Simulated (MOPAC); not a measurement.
# BBrCl (SMILES Cl[B]Br) at PM6-DH2X

Aim: the vertical ionisation energy of BBrCl at PM6-DH2X, from 2 runs. 

Program for the calculation: MOPAC 23.2.5.

9 further runs of the same task are left out: 9 set aside as unsound or not needed.

### 1 The system as given

BBrCl: 3 atoms, total charge 0, spin state doublet. SMILES: `Cl[B]Br`. The shape was relaxed beforehand at PM6-DH2X.

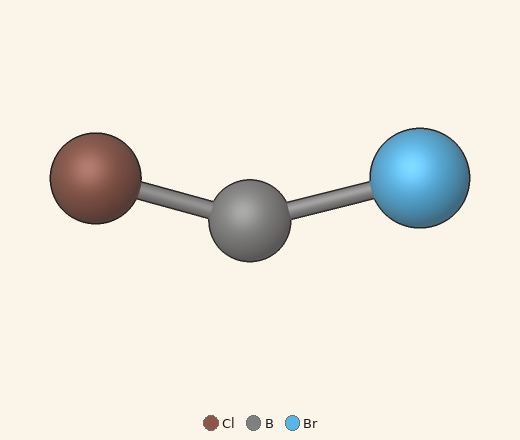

The structure, seen from a chosen angle (chlorine brown, boron grey, bromine blue).

### 2 The harmonic vibrations at PM6-DH2X

job.mop

```
pm6-dh2x thermo(200,600,200) force uhf aux(precision=6) threads=1
job BBrCl
Cl[B]Br
Cl    -0.259534 +1     1.697644 +1     0.019650 +1
B     -0.239975 +1     0.015316 +1    -0.126959 +1
Br     0.597513 +1    -1.603041 +1     0.166845 +1
```

The run is started by

```
$ mopac job.mop
```

job.out:

```text
MOPAC v23.2.5
PM6-DH2X CALCULATION RESULTS

 *  PM6-DH2X   - CORRECT DISPERSION, HALOGEN AND HYDROGEN BOND TERMS USING PM6-DH2X
 *  UHF        - UNRESTRICTED HARTREE-FOCK CALCULATION
 *  FORCE      - FORCE CALCULATION SPECIFIED
 *  THREADS=1  - MULTI-THREADING NOT USED
 *  AUX        - OUTPUT AUXILIARY INFORMATION
 *  THERMO     - THERMODYNAMIC QUANTITIES TO BE CALCULATED
pm6-dh2x thermo(200,600,200) force uhf aux(precision=6) threads=1
 job BBrCl
 Cl[B]Br
   ATOM   CHEMICAL          X               Y               Z
  NUMBER   SYMBOL      (ANGSTROMS)     (ANGSTROMS)     (ANGSTROMS)

     1      Cl         -0.25953400  *   1.69764400  *   0.01965000  *
     2       B         -0.23997500  *   0.01531600  *  -0.12695900  *
     3      Br          0.59751300  *  -1.60304100  *   0.16684500  *

          CARTESIAN COORDINATES

    NO.       ATOM           X           Y           Z

     1        Cl         -0.2595      1.6976      0.0197
     2         B         -0.2400      0.0153     -0.1270
     3        Br          0.5975     -1.6030      0.1668

           Empirical Formula: Cl B Br  =     3 atoms

      MOLECULAR POINT GROUP   :   Cs

          UHF CALCULATION, NO. OF ALPHA ELECTRONS =    9
                           NO. OF BETA  ELECTRONS =    8

          HEAT OF FORMATION =     -12.232082 KCALS/MOLE

          CARTESIAN COORDINATE DERIVATIVES

   NUMBER  ATOM         X            Y            Z

     1      Cl      0.003888    -0.004991    -0.000001
     2       B     -0.013070     0.005299    -0.000000
     3      Br      0.009174    -0.000310    -0.000001

 DIPOLE           X         Y         Z       TOTAL
 POINT-CHG.    -0.533    -0.670     0.000     0.856
 HYBRID        -0.160     0.566     0.000     0.588
 SUM           -0.693    -0.105     0.000     0.701

          GRADIENT NORM =   0.01798

          MOLECULAR WEIGHT =  126.17

          ROTATIONAL CONSTANTS IN CM(-1)

          A =    8.26964301   B =    0.05782211   C =    0.05742062

           PRINCIPAL MOMENTS OF INERTIA IN UNITS OF 10**(-40)*GRAM-CM**2

          A =        3.3850   B =      484.1185   C =      487.5035

          ORIENTATION OF MOLECULE IN FORCE CALCULATION

    NO.       ATOM         X         Y         Z

     1         Cl      -2.2252   -0.5868    0.0000
     2          B      -0.5364   -0.5868    0.0000
     3         Br       1.0599    0.3398    0.0000

    FIRST DERIVATIVES WILL BE USED IN THE CALCULATION OF SECOND DERIVATIVES

          ESTIMATED TIME TO COMPLETE CALCULATION =        0.14 SECONDS

    FOR POINT-GROUP Cs   THERE ARE   2 UNIQUE SYMMETRY FUNCTIONS.

 STEP:   1 TIME =     0.01 SECS, INTEGRAL =      0.01 TIME LEFT: 172799.98
 STEP:   2 TIME =     0.01 SECS, INTEGRAL =      0.02 TIME LEFT: 172799.98
 STEP:   3 TIME =     0.01 SECS, INTEGRAL =      0.02 TIME LEFT: 172799.97
 STEP:   4 TIME =     0.01 SECS, INTEGRAL =      0.03 TIME LEFT: 172799.96
 STEP:   5 TIME =     0.01 SECS, INTEGRAL =      0.04 TIME LEFT: 172799.95
 STEP:   6 TIME =     0.01 SECS, INTEGRAL =      0.05 TIME LEFT: 172799.95
 STEP:   7 TIME =     0.01 SECS, INTEGRAL =      0.05 TIME LEFT: 172799.94
 STEP:   8 TIME =     0.01 SECS, INTEGRAL =      0.06 TIME LEFT: 172799.93
 STEP:   9 TIME =     0.01 SECS, INTEGRAL =      0.07 TIME LEFT: 172799.92

(To convert to Hartree/Bohr^2, multiply by (10^(-21) x N x a0^2)/(4.184 x 627.51) =  0.0642)

           FORCE MATRIX IN MILLIDYNES/ANGSTROM

                 Cl  1       B  2      Br  3
 ------------------------------------------
    Cl    1   3.645389
     B    2   3.588505   5.779974
    Br    3   0.127467   2.511183   2.570634

          HEAT OF FORMATION =     -12.232082 KCALS/MOLE

          ZERO POINT ENERGY       2.252 KCAL/MOL

           NORMAL COORDINATE ANALYSIS (Total motion = 1 Angstrom)

   Root No.       1         2         3

                 1 A'      2 A'      3 A'

                 165.6     392.9    1016.6

           1   -0.2204    0.2806   -0.1579
           2   -0.1634   -0.0045   -0.0002
           3    0.0000    0.0000   -0.0000
           4   -0.2146    0.0130    0.7848
           5    0.5591    0.5721    0.1566
           6   -0.0000   -0.0000    0.0000
           7    0.1268   -0.1263   -0.0361
           8   -0.0031   -0.0754   -0.0211
           9    0.0000    0.0000    0.0000

           MASS-WEIGHTED COORDINATE ANALYSIS (NORMAL COORDINATES)

   Root No.       1         2         3

                 1 A'      2 A'      3 A'

                 165.6     392.9    1016.6

           1   -0.4689    0.5886   -0.3334
           2   -0.3478   -0.0094   -0.0005
           3    0.0000    0.0000   -0.0000
           4   -0.2521    0.0151    0.9153
           5    0.6569    0.6625    0.1827
           6   -0.0000   -0.0000    0.0000
           7    0.4050   -0.3976   -0.1146
           8   -0.0100   -0.2374   -0.0669
           9    0.0000    0.0000    0.0000

          DESCRIPTION OF VIBRATIONS

 VIBRATION          1    1A'         ATOM PAIR     ENERGY CONTRIBUTION    RADIAL
 FREQUENCY           165.56         B 2 -- Br3         +65.9% (133.3%)      6.2%
 TRANSITION DIPOLE   0.3502         Cl1 -- B 2         +34.1% ( 95.9%)      4.4%
 TRAVEL (Ang.)       0.2137
 REDUCED MASS        8.9200
 EFFECTIVE MASS     42.0340
 FORCE CONSTANT      0.1441

 VIBRATION          2    2A'         ATOM PAIR     ENERGY CONTRIBUTION    RADIAL
 FREQUENCY           392.86         B 2 -- Br3         +51.9% ( 83.6%)     66.7%
 TRANSITION DIPOLE   1.2637         Cl1 -- B 2         +48.1% ( 80.4%)     42.1%
 TRAVEL (Ang.)       0.1309
 REDUCED MASS       10.0142
 EFFECTIVE MASS     30.0896
 FORCE CONSTANT      0.9106

 VIBRATION          3    3A'         ATOM PAIR     ENERGY CONTRIBUTION    RADIAL
 FREQUENCY          1016.63         Cl1 -- B 2         +54.8% ( 98.3%)     97.9%
 TRANSITION DIPOLE   7.5145         B 2 -- Br3         +45.2% ( 89.2%)     91.9%
 TRAVEL (Ang.)       0.0875
 REDUCED MASS        8.6681
 EFFECTIVE MASS     13.5752
 FORCE CONSTANT      5.2784

      SYMMETRY NUMBER FOR POINT-GROUP Cs  =  1

          SYSTEM IS A GROUND STATE

 Cl[B]Br
 job BBrCl

          MOLECULE IS NOT LINEAR

          THERE ARE  3 GENUINE VIBRATIONS IN THIS SYSTEM
          THIS THERMODYNAMICS CALCULATION IS LIMITED TO
          MOLECULES WHICH HAVE NO INTERNAL ROTATIONS

                    CALCULATED THERMODYNAMIC PROPERTIES
                                          *
   TEMP. (K)   PARTITION FUNCTION   H.O.F.    ENTHALPY  HEAT CAPACITY ENTROPY
                                   KCAL/MOL   CAL/MOLE    CAL/K/MOL  CAL/K/MOL

 298.00  VIB.     0.2154D+01                   606.6268     3.7285     3.5601
         ROT.     0.3188D+05                   888.2803     2.9808    23.5879
         INT.     0.6867D+05                  1494.9071     6.7093    27.1480
         TRA.     0.1370D+28                  1480.4672     4.9680    40.4086
         TOT.                      -12.232    2975.3743    11.6773    67.5566

 200.00  VIB.     0.1528D+01                   279.3313     2.9014     2.2392
         ROT.     0.1753D+05                   596.1613     2.9808    22.3992
         INT.     0.2679D+05                   875.4926     5.8822    24.6384
         TRA.     0.7533D+27                   993.6021     4.9680    38.4275
         TOT.                      -13.338    1869.0947    10.8502    63.0659

 400.00  VIB.     0.3023D+01                  1019.9055     4.3394     4.7484
         ROT.     0.4959D+05                  1192.3226     2.9808    24.4654
         INT.     0.1499D+06                  2212.2281     7.3202    29.2138
         TRA.     0.2131D+28                  1987.2043     4.9680    41.8711
         TOT.                      -11.008    4199.4324    12.2883    71.0848

 600.00  VIB.     0.5480D+01                  1967.0586     5.0464     6.6589
         ROT.     0.9109D+05                  1788.4838     2.9808    25.6740
         INT.     0.4992D+06                  3755.5425     8.0272    32.3329
         TRA.     0.3914D+28                  2980.8064     4.9680    43.8854
         TOT.                       -8.471    6736.3489    12.9952    76.2183

   *: NOTE: HEATS OF FORMATION ARE RELATIVE TO THE
            ELEMENTS IN THEIR STANDARD STATE AT 298K
              (=  Standard Enthalpy of Formation).

            Hvib:  Zero-point energy is not included.
                   frequencies of less than zero cm-1 are not included.
            Hrot = (3/2)RT
            Htra = (3/2)RT + pV = (5/2)RT

            Heat capacity is Cp, not Cv

           FORCE CONSTANT IN CARTESIAN COORDINATES (Millidynes/A)

    ATOM   CHEMICAL       X               Y               Z
   NUMBER   SYMBOL  FORCE CONSTANT  FORCE CONSTANT  FORCE CONSTANT

      1      Cl        3.642646        0.069097        0.002574
      2       B        5.526715        0.726600        0.009284
      3      Br        1.998771        0.626620        0.001390

 *                    *
 * JOB ENDED NORMALLY *
 *                    *

 TOTAL JOB TIME:             0.09 SECONDS

 == MOPAC DONE ==
```

Run time: 0.1 s. Hardware: 1 thread of Arm Neoverse V1, shared host.

### 3 The singlet cation: a single-point energy at PM6-DH2X

input.mop

```
PM6-DH2X DISP 1SCF CHARGE=1 SINGLET AUX(PRECISION=9) THREADS=1


Cl -0.259534 1 1.697644 1 0.019650 1
B -0.239975 1 0.015316 1 -0.126959 1
Br 0.597513 1 -1.603041 1 0.166845 1
```

The run is started by

```
$ mopac input.mop
```

input.out:

```text
MOPAC v23.2.5
PM6-DH2X CALCULATION RESULTS

 *  PM6-DH2X   - CORRECT DISPERSION, HALOGEN AND HYDROGEN BOND TERMS USING PM6-DH2X
 *  SINGLET    - SPIN STATE DEFINED AS A SINGLET
 *
 *
 *
 *                 CHARGE ON SYSTEM = +1
 *
 *
 *
 *  1SCF       - DO 1 SCF AND THEN STOP
 *  THREADS=1  - MULTI-THREADING NOT USED
 *  AUX        - OUTPUT AUXILIARY INFORMATION
 *  DISP       - PRINT DISPERSION AND HYDROGEN BOND ENERGIES
PM6-DH2X DISP 1SCF CHARGE=1 SINGLET AUX(PRECISION=9) THREADS=1

   ATOM   CHEMICAL          X               Y               Z
  NUMBER   SYMBOL      (ANGSTROMS)     (ANGSTROMS)     (ANGSTROMS)

     1      Cl         -0.25953400  *   1.69764400  *   0.01965000  *
     2       B         -0.23997500  *   0.01531600  *  -0.12695900  *
     3      Br          0.59751300  *  -1.60304100  *   0.16684500  *

          CARTESIAN COORDINATES

    NO.       ATOM           X           Y           Z

     1        Cl         -0.2595      1.6976      0.0197
     2         B         -0.2400      0.0153     -0.1270
     3        Br          0.5975     -1.6030      0.1668

           Empirical Formula: Cl B Br  =     3 atoms

      MOLECULAR POINT GROUP   :   Cs

 SINGLET STATE CALCULATION

      RHF CALCULATION, NO. OF DOUBLY OCCUPIED LEVELS = 8

 -------------------------------------------------------------------------------
 PM6-DH2X DISP 1SCF CHARGE=1 SINGLET AUX(PRECISION=9) THREADS=1

     1SCF WAS SPECIFIED, SO BFGS WAS NOT USED
     SCF FIELD WAS ACHIEVED

                              PM6-DH2X CALCULATION

          FINAL HEAT OF FORMATION =        177.80028 KCAL/MOL =     743.91637 KJ/MOL

          TOTAL ENERGY            =     -12221.88266 KCAL/MOL = ELECTRONIC ENERGY + CORE-CORE REPULSION
          ENERGY OF ATOMS         =      12399.84468 KCAL/MOL
                              SUM =        177.96202 KCAL/MOL
          DISPERSION ENERGY       =         -0.16174 KCAL/MOL
                              SUM =        177.80028 KCAL/MOL = FINAL HEAT OF FORMATION

          TOTAL ENERGY            =       -529.99099 EV
          ELECTRONIC ENERGY       =       -975.48182 EV
          CORE-CORE REPULSION     =        445.49083 EV
          COSMO AREA              =        101.37 SQUARE ANGSTROMS
          COSMO VOLUME            =         85.17 CUBIC ANGSTROMS

          IONIZATION POTENTIAL    =         16.847710 EV
          HOMO LUMO ENERGIES (EV) =        -16.848 -8.095
          NO. OF FILLED LEVELS    =          8
          MOLECULAR WEIGHT        =        126.1670         POINT GROUP:  Cs

          MOLECULAR DIMENSIONS (Angstroms)

            Atom       Atom       Distance
           Br     3   Cl     1     3.41331
            B     2   Cl     1     0.45844
           Br     3   Cl     1     0.00000

          SCF CALCULATIONS        =          1

          WALL-CLOCK TIME         =      0.008 SECONDS
          COMPUTATION TIME        =      0.007 SECONDS

   ATOM   CHEMICAL          X               Y               Z
  NUMBER   SYMBOL      (ANGSTROMS)     (ANGSTROMS)     (ANGSTROMS)

     1      Cl         -0.25953400  *   1.69764400  *   0.01965000  *
     2       B         -0.23997500  *   0.01531600  *  -0.12695900  *
     3      Br          0.59751300  *  -1.60304100  *   0.16684500  *

                             CARTESIAN COORDINATES

   1   Cl       -0.259534000     1.697644000     0.019650000
   2    B       -0.239975000     0.015316000    -0.126959000
   3   Br        0.597513000    -1.603041000     0.166845000

           Empirical Formula: Cl B Br  =     3 atoms

      MOLECULAR POINT GROUP   :   Cs

                  EIGENVALUES
 -31.80293 -31.62424 -23.42089 -19.83242 -18.55217 -18.48524 -16.89494 -16.84771
  -8.09472  -6.36583  -6.12388  -4.53275  77.09515  77.36009  77.36051  78.15253
  78.15261 104.78222 104.90805 104.91041 105.38027 105.38030

              NET ATOMIC CHARGES AND DIPOLE CONTRIBUTIONS

  ATOM NO.   TYPE          CHARGE      No. of ELECS.   s-Pop       p-Pop       d-Pop
    1         Cl           0.190263        6.8097     1.99274     4.81415     0.00286
    2          B           0.616488        2.3835     1.06757     1.31595
    3         Br           0.193249        6.8068     1.96992     4.83283     0.00401
 DIPOLE           X         Y         Z       TOTAL
 POINT-CHG.    -1.762     2.688    -0.685     3.286
 HYBRID        -0.130    -0.229    -0.090     0.278
 SUM           -1.892     2.459    -0.775     3.198

          ATOMIC ORBITAL ELECTRON POPULATIONS

     Atom    s        px        py        pz      x^2-y^2     xz        z^2       yz        xy
    1 Cl   1.99274   1.82961   1.16389   1.82064   0.00117   0.00001   0.00040   0.00062   0.00066
    2  B   1.06757   0.32033   0.69178   0.30384
    3 Br   1.96992   1.64116   1.36129   1.83038   0.00118   0.00018   0.00058   0.00069   0.00138

 *                    *
 * JOB ENDED NORMALLY *
 *                    *

 TOTAL JOB TIME:             0.01 SECONDS

 == MOPAC DONE ==
```

It took 0.02 s on 1 thread of Arm Neoverse V1, shared host.

### 4 What came out

Level: PM6-DH2X.

| quantity | value |
| --- | --- |
| run 2, PM6-DH2X: heat of formation | -12.2 kcal/mol |
| run 2, PM6-DH2X: lowest harmonic wavenumber | 166 cm⁻¹ |
| run 2, PM6-DH2X: highest harmonic wavenumber | 1017 cm⁻¹ |
| run 2, PM6-DH2X: zero-point energy | 9.4 kJ/mol |
| singlet cation: total energy | -19.47681 Eh |
| singlet cation: HOMO energy | -16.85 eV |
| singlet cation: LUMO energy | -8.10 eV |
| singlet cation: HOMO–LUMO gap | 8.75 eV |
| singlet cation: dispersion energy | -0.68 kJ/mol |
| singlet cation: heat of formation | 177.8 kcal/mol |
| vertical ionisation energy (to the singlet cation) | 8.241 eV |

In words: The vertical ionisation energy comes to 8.24 eV (795 kJ/mol). Only the singlet of the ionised species was computed; a triplet could lie lower. All 3 modes (run 2, PM6-DH2X) are real, so the shape is a minimum at this level.
